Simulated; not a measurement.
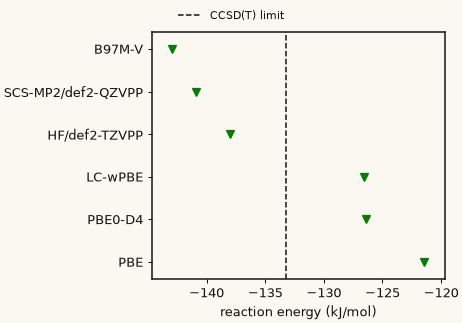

Electronic reaction energy of AlBSiH₅F (F[B]([AlH2])[SiH3]) + HBr (Br) → BSiH₃BrF (FB([SiH3])Br) + AlH₃ ([AlH3]) (SMILES in brackets) at several levels (functionals in def2-TZVPP unless a basis is named), isolated molecules at PBE0-D4 triple-zeta geometries, minima by their frequencies, no zero-point or thermal terms. The line is frozen-core CCSD(T) at the basis limit (MP2 extrapolated from triple and quadruple zeta, plus CCSD(T) less MP2 in a smaller set). No dispersion term is added to LC-wPBE and PBE. The distance of SCS-MP2/def2-QZVPP to the limit includes basis error.

Q: What range do the values span, the line included?

A: From −142.9 kJ/mol (B97M-V) to −121.4 kJ/mol (PBE).

Q: Which level comes closest to the line (CCSD(T) limit), and which misses most?

A: Closest HF/def2-TZVPP (−138.0 kJ/mol), against −133.2 kJ/mol; farthest PBE (−121.4 kJ/mol).

Caveats: no scalar relativity up to krypton; outer-core shells are correlated without core-valence functions, which makes the correlated values less sure.
